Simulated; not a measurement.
A series of calculations on CH5Al

### Relaxation

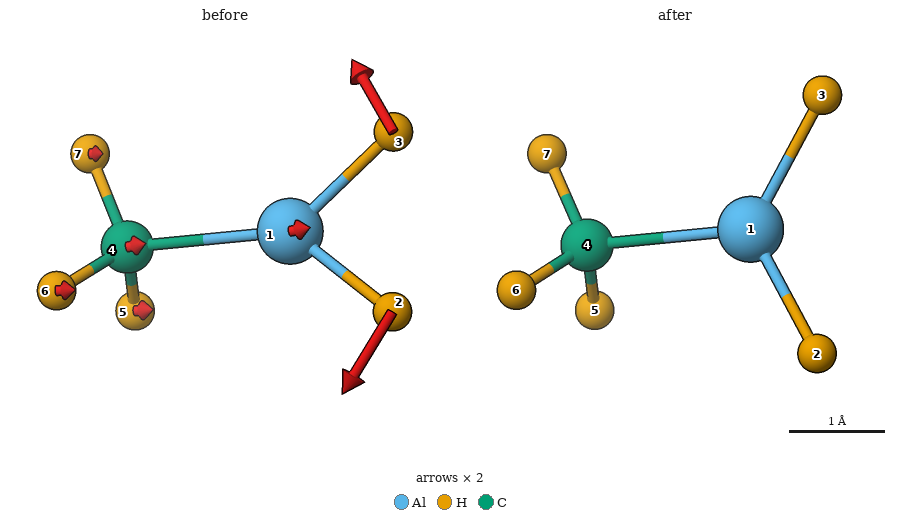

The structure of CH5Al before (left) and after (right) a relaxation, at one scale. The red arrows give the displacements, magnified 2 times.

A ball-and-stick model, seen at a tilt.

The run was meant to prepare an end point of a later path (reaction) calculation, from a guessed geometry; whether the relaxed structure still is that end point isn't judged here.

Computed with RKS LDA/def2-SVP.

Input file:
```yaml
crystal:
  periodic: [false, false, false]
  atoms:
    - { symbol: Al, position_ang: [0.109677, 0.0008, 0.057114] }
    - { symbol: H, position_ang: [0.672256, -0.000896, 1.505593] }
    - { symbol: H, position_ang: [1.648502, -0.000905, -0.156159] }
    - { symbol: C, position_ang: [-1.560794, 0.001886, -0.914574] }
    - { symbol: H, position_ang: [-2.141968, -0.917403, -0.681635] }
    - { symbol: H, position_ang: [-2.188579, 0.866733, -0.607135] }
    - { symbol: H, position_ang: [-1.405595, 0.049785, -2.012803] }
basis:
  gaussian: { orbitals: def2-SVP }
hamiltonian:
  xc: lda
relax:
  f_tol: 0.03
  max_steps: 50
```

Run as
```bash
dft run input.yaml --threads 1 --pin off --max-ram 2048MiB --backend cpu --events-out ev --progress --plain --runs-dir out
```

Describe what moved and what it gained.

Answer. After 5 geometry steps the energy has fallen by 86.4 kJ/mol. Largest force component: 1.7 eV/Å at the start, 0.017 eV/Å at the end. H2 moves most after the best rigid fit: 0.52 Å. By element the largest moves are H 0.52 Å, Al 0.13 Å, C 0.12 Å. Some distances before and after: Al1–H2 1.554 → 1.606 Å, Al1–C4 1.933 → 1.941 Å. Bond angles that change, for instance: H2–Al1–H3 76.7° → 118.7°, H2–Al1–C4 141.4° → 119.4°, H3–Al1–C4 141.9° → 121.9°.

### Relaxation

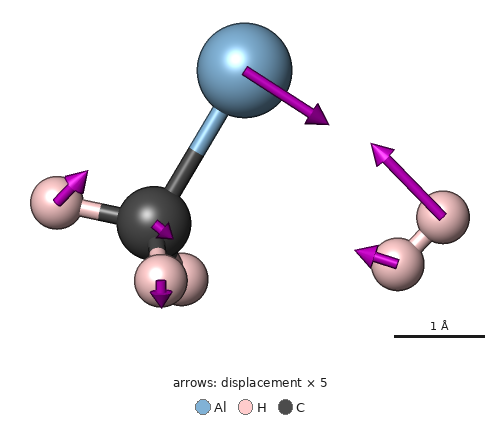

A relaxation of CH$_{5}$Al. The starting structure is drawn; purple arrows show the displacements, magnified 5 times. The two geometries are superimposed by the best rigid fit.

The picture is a ball-and-stick view, seen face on.

The run was meant to prepare an end point of a later path (reaction) calculation, from a guessed geometry; whether the relaxed structure still is that end point isn't judged here.

Theory: RKS LDA/def2-SVP. (no spin polarisation; force threshold 0.03 eV/Å; at most 50 steps)

What happened in the run?

The energy falls by 0.079 eV in 7 accepted moves (8 points after the start). Largest force component: 2.1 eV/Å at the start, 0.0038 eV/Å at the end. The line search rejected the trial step at point 2 of the run, counted from 0. The atom that moves furthest after the best rigid fit is an H atom (0.23 Å). Largest moves by element: H 0.23 Å, Al 0.23 Å, C 0.06 Å. Some distances before and after: Al–H 2.758 → 2.306 Å, H–H 0.729 → 0.795 Å, Al–C 1.990 → 1.996 Å. Cost: 4.8 s on 1 thread of Intel(R) Xeon(R) Platinum 8488C (Sapphire Rapids), with other jobs on the host, peak memory 0.12 GiB.

Limits of the set-up: the start holds two separate molecules, 2.7 Å apart at their closest, whose relative position is a soft coordinate and is computed without a dispersion correction.

### Path

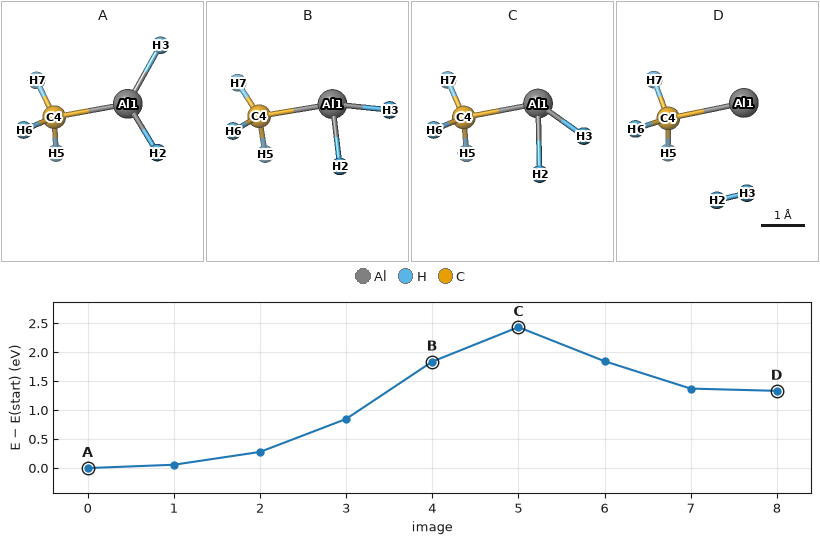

A search for the minimum-energy path of CH₅Al by the nudged elastic band. Images are numbered from 0 (start) to 8 (end). Frames A to D are images 0, 4, 5, 8. Style: ball-and-stick. Shown at a tilt.

All numbers below come from RKS LDA/def2-SVP. Settings: 7 movable images; climbing image; force threshold 0.05 eV/Å; iteration limit 60; starting path through a guess of the saddle point.

**Describe the mechanism and the energy profile.**

The highest point, image 5, lies 2.44 eV above the start and 1.10 eV above the end; the end is at +1.33 eV relative to the start. Breaking: Al1–H2 (1.61 → 1.82 at the top → 2.46 Å), Al1–H3 (1.61 → 1.60 at the top → 2.31 Å). Forming: H2–H3 (2.76 → 1.40 at the top → 0.80 Å). The band is converged. At the top, the vibrational analysis gives one imaginary mode (1092i cm⁻¹), as a transition state must have.
